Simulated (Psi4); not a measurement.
AlH2O: single-point calculation

- system: AlH2O, multiplicity 2
- method: MP3/6-31G**, UHF (Psi4 1.11)

The geometry comes from this level: PBE0-D4/def2-TZVP.

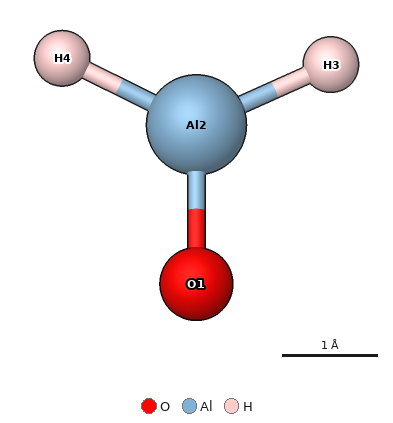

*The input geometry (ball-and-stick view, seen at a tilt; atoms are numbered from 1 in the order of the input). Sticks mark near contacts.*

Bond lengths as drawn: Al–H 1.58 Å and Al–O 1.73 Å.

### The input (calc.py)
```python
import psi4

psi4.set_memory(1600000000)
psi4.set_num_threads(1)
psi4.core.set_output_file('output.dat', False)

molecule = psi4.geometry("""
0 2
O      0.062600    -0.856300     1.401400
Al     0.011300     0.029900    -0.080400
H     -1.149600    -0.360800    -1.076000
H      1.131100     1.126800    -0.265300
units angstrom
symmetry c1
""")

psi4.set_options(dict(reference='uhf', scf_type='df', freeze_core=True, mp_type='conv', num_frozen_uocc=4, scf_initial_accelerator='adiis'))

energy_value, wavefunction = psi4.energy("mp3/6-31G**", return_wfn=True)
print(f'mp3/6-31G** energy: {energy_value:.10f} Eh')
```

Hardware: 1 thread of AMD EPYC (Zen 3), 24 GiB of memory available, shared host.

Command:
```bash
python calc.py
```

### The program's output
```
=> Loading Basis Set <=

    Name: 6-31G**
    Role: ORBITAL
    Keyword: BASIS

         ---------------------------------------------------------
                                   SCF
                              UHF Reference
                        1 Threads,   1525 MiB Core
         ---------------------------------------------------------

  ==> Geometry <==

    Molecular point group: c1
    Full point group: C1

    Geometry (in Angstrom), charge = 0, multiplicity = 2:

       Center              X                  Y                   Z               Mass
    ------------   -----------------  -----------------  -----------------  -----------------
         O            0.033983238713    -0.586970438891     0.981456041291    15.994914619570
         AL          -0.017316761287     0.299229561109    -0.500343958709    26.981538530000
         H           -1.178216761287    -0.091470438891    -1.495943958709     1.007825032230
         H            1.102483238713     1.396129561109    -0.685243958709     1.007825032230

  Running in c1 symmetry.

  Rotational constants: A =      4.14450  B =      0.50513  C =      0.45025 [cm^-1]
  Rotational constants: A = 124248.94045  B =  15143.29130  C =  13498.15465 [MHz]
  Nuclear repulsion =   43.785130971524083

  Charge       = 0
  Multiplicity = 2
  Electrons    = 23
  Nalpha       = 12
  Nbeta        = 11

  ==> Algorithm <==

  SCF Algorithm Type is DF.
  DIIS enabled.
  MOM disabled.
  Fractional occupation disabled.
  Guess Type is SAD.
  Energy threshold   = 1.00e-08
  Density threshold  = 1.00e-08
  Integral threshold = 1.00e-12

  ==> Primary Basis <==

  Basis Set: 6-31G**
    Blend: 6-31G**
    Number of shells: 20
    Number of basis functions: 44
    Number of Cartesian functions: 44
    Spherical Harmonics?: false
    Max angular momentum: 2

   => Loading Basis Set <=

    Name: (6-31G** AUX)
    Role: JKFIT
    Keyword: DF_BASIS_SCF

  ==> Integral Setup <==

  DFHelper Memory: AOs need 0.005 GiB; user supplied 1.118 GiB.
  SCF_SUBTYPE=INCORE selected. In-core MEM_DF algorithm will be used.
  Using in-core AOs.

  ==> MemDFJK: Density-Fitted J/K Matrices <==

    J tasked:                   Yes
    K tasked:                   Yes
    wK tasked:                   No
    Memory [MiB]:              1144
    Algorithm:                 Core
    Schwarz Cutoff:           1E-12
    Mask sparsity (%):       0.1033
    Fitting Condition:        1E-10

   => Auxiliary Basis Set <=

  Basis Set: (6-31G** AUX)
    Blend: CC-PVDZ-JKFIT
    Number of shells: 78
    Number of basis functions: 261
    Number of Cartesian functions: 261
    Spherical Harmonics?: false
    Max angular momentum: 3

  Minimum eigenvalue in the overlap matrix is 1.0298082319E-02.
  Reciprocal condition number of the overlap matrix is 2.0507969448E-03.
    Using symmetric orthogonalization.

  ==> Pre-Iterations <==

  SCF Guess: Superposition of Atomic Densities via on-the-fly atomic UHF (no occupation information).

   -------------------------
    Irrep   Nso     Nmo
   -------------------------
     A         44      44
   -------------------------
    Total      44      44
   -------------------------

  ==> Iterations <==

                           Total Energy        Delta E     RMS |[F,P]|

   @DF-UHF iter SAD:  -316.68888327471797   -3.16689e+02   0.00000e+00
   @DF-UHF iter   1:  -317.48418635878363   -7.95303e-01   1.58047e-02 DIIS/ADIIS
   @DF-UHF iter   2:  -317.16542668061459    3.18760e-01   2.66609e-02 DIIS/ADIIS
   @DF-UHF iter   3:  -317.83220465774406   -6.66778e-01   4.56795e-03 DIIS/ADIIS
   @DF-UHF iter   4:  -317.88476256814886   -5.25579e-02   2.69379e-03 DIIS/ADIIS
   @DF-UHF iter   5:  -317.90947675535352   -2.47142e-02   6.93463e-04 DIIS/ADIIS
   @DF-UHF iter   6:  -317.90981112058421   -3.34365e-04   6.07288e-04 DIIS/ADIIS
   @DF-UHF iter   7:  -317.91088904826603   -1.07793e-03   1.18854e-04 DIIS/ADIIS
   @DF-UHF iter   8:  -317.91092747033554   -3.84221e-05   1.02191e-04 DIIS/ADIIS
   @DF-UHF iter   9:  -317.91095009090918   -2.26206e-05   1.71130e-05 DIIS
   @DF-UHF iter  10:  -317.91095048354941   -3.92640e-07   1.27989e-05 DIIS
   @DF-UHF iter  11:  -317.91095081598377   -3.32434e-07   1.23295e-06 DIIS
   @DF-UHF iter  12:  -317.91095081935418   -3.37042e-09   2.69834e-07 DIIS
   @DF-UHF iter  13:  -317.91095081953227   -1.78090e-10   1.21329e-07 DIIS
   @DF-UHF iter  14:  -317.91095081959384   -6.15614e-11   3.69594e-08 DIIS
   @DF-UHF iter  15:  -317.91095081959992   -6.08225e-12   1.18080e-08 DIIS
   @DF-UHF iter  16:  -317.91095081960054   -6.25278e-13   8.71898e-09 DIIS
  Energy and wave function converged.

  ==> Post-Iterations <==

   @Spin Contamination Metric:   6.992475533E-03
   @S^2 Expected:                7.500000000E-01
   @S^2 Observed:                7.569924755E-01
   @S   Expected:                5.000000000E-01
   @S   Observed:                5.000000000E-01

    Orbital Energies [Eh]
    ---------------------

    Alpha Occupied:

       1A    -58.482231     2A    -20.605467     3A     -4.907773
       4A     -3.223158     5A     -3.220980     6A     -3.219754
       7A     -1.319850     8A     -0.625729     9A     -0.607461
      10A     -0.531513    11A     -0.512617    12A     -0.447548

    Alpha Virtual:

      13A      0.051780    14A      0.117359    15A      0.143259
      16A      0.181272    17A      0.249685    18A      0.317273
      19A      0.389659    20A      0.438116    21A      0.626536
      22A      0.696511    23A      0.741167    24A      0.758815
      25A      0.928913    26A      1.189206    27A      1.196756
      28A      1.244628    29A      1.340328    30A      1.341668
      31A      1.470917    32A      2.042424    33A      2.049522
      34A      2.120398    35A      2.235481    36A      2.322684
      37A      2.388549    38A      2.450531    39A      2.464107
      40A      2.492958    41A      2.719556    42A      2.962788
      43A      2.984287    44A      3.935193

    Beta Occupied:

       1A    -58.482752     2A    -20.567569     3A     -4.908652
       4A     -3.223894     5A     -3.222087     6A     -3.220342
       7A     -1.157100     8A     -0.581335     9A     -0.489079
      10A     -0.480612    11A     -0.449529

    Beta Virtual:

      12A      0.053372    13A      0.084744    14A      0.121763
      15A      0.145139    16A      0.216560    17A      0.250733
      18A      0.315093    19A      0.429734    20A      0.442850
      21A      0.625271    22A      0.697316    23A      0.741658
      24A      0.770656    25A      0.943848    26A      1.207200
      27A      1.270476    28A      1.306692    29A      1.353438
      30A      1.412001    31A      1.499576    32A      2.138569
      33A      2.144244    34A      2.190842    35A      2.248103
      36A      2.322859    37A      2.391229    38A      2.454107
      39A      2.467351    40A      2.514989    41A      2.744216
      42A      2.965818    43A      2.997160    44A      3.973459

    Final Occupation by Irrep:
              A
    DOCC [    11 ]
    SOCC [     1 ]
    NA   [    12 ]
    NB   [    11 ]

  @DF-UHF Final Energy:  -317.91095081960054

   => Energetics <=

    Nuclear Repulsion Energy =             43.7851309715240831
    One-Electron Energy =                -528.9051327459034155
    Two-Electron Energy =                 167.2090509547787462
    Total Energy =                       -317.9109508196005436

  UHF NO Occupations:
  HONO-2 :   10  A 1.9987593
  HONO-1 :   11  A 1.9984533
  HONO-0 :   12  A 1.0000000
  LUNO+0 :   13  A 0.0015467
  LUNO+1 :   14  A 0.0012407
  LUNO+2 :   15  A 0.0004530
  LUNO+3 :   16  A 0.0002316

Computation Completed

Properties will be evaluated at   0.000000,   0.000000,   0.000000 [a0]

Properties computed using the SCF density matrix

 Multipole Moments:

 ------------------------------------------------------------------------------------
     Multipole            Electronic (a.u.)      Nuclear  (a.u.)        Total (a.u.)
 ------------------------------------------------------------------------------------

 L = 1.  Multiply by 2.5417464519 to convert [e a0] to [Debye]
 Dipole X            :          0.0338082           -0.0547747           -0.0209665
 Dipole Y            :         -0.5777504            0.9427464            0.3649960
 Dipole Z            :          0.9655242           -1.5760525           -0.6105283
 Magnitude           :                                                    0.7116224

 ------------------------------------------------------------------------------------

	total time  =          1 seconds =       0.02 minutes
 MINTS: Wrapper to libmints.

   Calculation information:
      Number of threads:                 1
      Number of atoms:                   4
      Number of AO shells:              20
      Number of SO shells:              20
      Number of primitives:             52
      Number of atomic orbitals:        44
      Number of basis functions:        44

      Number of irreps:                  1
      Integral cutoff                 1.00e-12
      Number of functions per irrep: [  44 ]

 OEINTS: Overlap, kinetic, potential, dipole, and quadrupole integrals
         stored in file 35.

      Computing two-electron integrals...done
      Computed 461936 non-zero two-electron integrals.
        Stored in file 33.

  Module OCC Options:
  ----------------------------------------------------------------------------
  ACTIVE                        => (empty)
  BASIS_RELATIVISTIC            => (empty)
  BENCH                         => (empty)
  CACHELEVEL                    => (empty)
  CCL_ENERGY                    => (empty)
  CC_MAXITER                    => (empty)
  CC_TYPE                       => (empty)
  CEPA_OS_SCALE                 => (empty)
  CEPA_SOS_SCALE                => (empty)
  CEPA_SS_SCALE                 => (empty)
  CEPA_TYPE                     => (empty)
  CI_TYPE                       => (empty)
  CUBEPROP_BASIS_FUNCTIONS      => (empty)
  CUBEPROP_FILEPATH             => (empty)
  CUBEPROP_ISOCONTOUR_THRESHOLD => (empty)
  CUBEPROP_ORBITALS             => (empty)
  CUBEPROP_TASKS                => (empty)
  CUBIC_BASIS_TOLERANCE         => (empty)
  CUBIC_BLOCK_MAX_POINTS        => (empty)
  CUBIC_GRID_OVERAGE            => (empty)
  CUBIC_GRID_SPACING            => (empty)
  CUTOFF                        => (empty)
  DDX                           => (empty)
  DEBUG                         => (empty)
  DERTYPE                       => (empty)
  DF_BASIS_CC                   => (empty)
  DIE_IF_NOT_CONVERGED          => (empty)
  DIIS_MAX_VECS                 => (empty)
  DIIS_MIN_VECS                 => (empty)
  DKH_ORDER                     => (empty)
  DOCC                          => (empty)
  DO_DIIS                       => (empty)
  DO_LEVEL_SHIFT                => (empty)
  DO_SCS                        => (empty)
  DO_SOS                        => (empty)
  E3_SCALE                      => (empty)
  EA_POLES                      => (empty)
  EKT_EA                        => (empty)
  EKT_IP                        => (empty)
  EP_EA_POLES                   => (empty)
  EP_IP_POLES                   => (empty)
  EP_MAXITER                    => (empty)
  EXTERNAL_POTENTIAL_SYMMETRY   => (empty)
  E_CONVERGENCE                 => 1e-06           !
  FREEZE_CORE                   => 1               !
  FREEZE_CORE_POLICY            => (empty)
  FROZEN_DOCC                   => (empty)
  FROZEN_UOCC                   => (empty)
  INTEGRAL_PACKAGE              => (empty)
  IP_POLES                      => (empty)
  LEVEL_SHIFT                   => (empty)
  LITERAL_CFOUR                 => (empty)
  LS_THC_BASIS_TOLERANCE        => (empty)
  LS_THC_DF                     => (empty)
  LS_THC_PRUNING_SCHEME         => (empty)
  LS_THC_RADIAL_POINTS          => (empty)
  LS_THC_SPHERICAL_POINTS       => (empty)
  LS_THC_S_EPSILON              => (empty)
  LS_THC_WEIGHTS_TOLERANCE      => (empty)
  MAT_NUM_COLUMN_PRINT          => (empty)
  MAX_MOGRAD_CONVERGENCE        => (empty)
  MAX_RADIAL_MOMENT             => (empty)
  MBIS_D_CONVERGENCE            => (empty)
  MBIS_MAXITER                  => (empty)
  MBIS_PRUNING_SCHEME           => (empty)
  MBIS_RADIAL_POINTS            => (empty)
  MBIS_SPHERICAL_POINTS         => (empty)
  MOGRAD_DAMPING                => (empty)
  MOLDEN_WITH_VIRTUAL           => (empty)
  MO_MAXITER                    => (empty)
  MO_READ                       => (empty)
  MO_STEP_MAX                   => (empty)
  MO_WRITE                      => (empty)
  MP2_OS_SCALE                  => (empty)
  MP2_SOS_SCALE                 => (empty)
  MP2_SOS_SCALE2                => (empty)
  MP2_SS_SCALE                  => (empty)
  MP2_TYPE                      => (empty)
  MP_TYPE                       => CONV            !
  NAT_ORBS                      => (empty)
  NUM_FROZEN_DOCC               => (empty)
  NUM_FROZEN_UOCC               => 4               !
  NUM_GPUS                      => (empty)
  OCC_ORBS_PRINT                => (empty)
  OEPROP                        => (empty)
  OPT_METHOD                    => (empty)
  ORBITAL_OPTIMIZER_PACKAGE     => (empty)
  ORB_OPT                       => FALSE           !
  ORB_RESP_SOLVER               => (empty)
  ORTH_TYPE                     => (empty)
  OS_SCALE                      => (empty)
  PARENT_SYMMETRY               => (empty)
  PCG_BETA_TYPE                 => (empty)
  PCG_CONVERGENCE               => (empty)
  PCG_MAXITER                   => (empty)
  PCM                           => (empty)
  PE                            => (empty)
  PRINT                         => (empty)
  PRINT_NOONS                   => (empty)
  PROPERTIES                    => (empty)
  PROPERTIES_ORIGIN             => (empty)
  PUREAM                        => (empty)
  QC_MODULE                     => (empty)
  RAS1                          => (empty)
  RAS2                          => (empty)
  RAS3                          => (empty)
  RAS4                          => (empty)
  RELATIVISTIC                  => (empty)
  RELAXED                       => (empty)
  REMP_A                        => (empty)
  RESTRICTED_DOCC               => (empty)
  RESTRICTED_UOCC               => (empty)
  RMS_MOGRAD_CONVERGENCE        => (empty)
  R_CONVERGENCE                 => (empty)
  SCF_TYPE                      => DF              !
  SCREENING                     => (empty)
  SCS_TYPE                      => (empty)
  SOCC                          => (empty)
  SOS_TYPE                      => (empty)
  SPIN_SCALE_TYPE               => NONE            !
  SS_SCALE                      => (empty)
  SYMMETRIZE                    => (empty)
  TPDM_ABCD_TYPE                => (empty)
  WFN                           => (empty)
  WFN_TYPE                      => OMP3            !
  WRITER_FILE_LABEL             => (empty)
  ZORA_BASIS_TOLERANCE          => (empty)
  ZORA_NR_DEBUG                 => (empty)
  ZORA_PRUNING_SCHEME           => (empty)
  ZORA_RADIAL_POINTS            => (empty)
  ZORA_SPHERICAL_POINTS         => (empty)

 ==============================================================================
 ==============================================================================
 ==============================================================================

                             MP3

 ==============================================================================
 ==============================================================================
 ==============================================================================

	MO spaces per irreps...

	IRREP   FC   AOCC  BOCC  AVIR    BVIR  FV
	==========================================
	   A     6     6     5    28     29     4
	==========================================
```

### What the run reported

| quantity | value |
| --- | --- |
| outcome | refused by the program |

Settings chosen away from the usual ones: num_frozen_uocc set to 4; scf_initial_accelerator set to adiis. The program refused the input: “RuntimeError: Frozen virtual not implemented in OCC module standard methods”

Time and hardware: the Psi4 run behind this (4 atoms in its input) lasted 1.9 s of wall time on one thread of AMD EPYC 7B13 (Zen 3). The machine was shared with other jobs, which can slow a run.
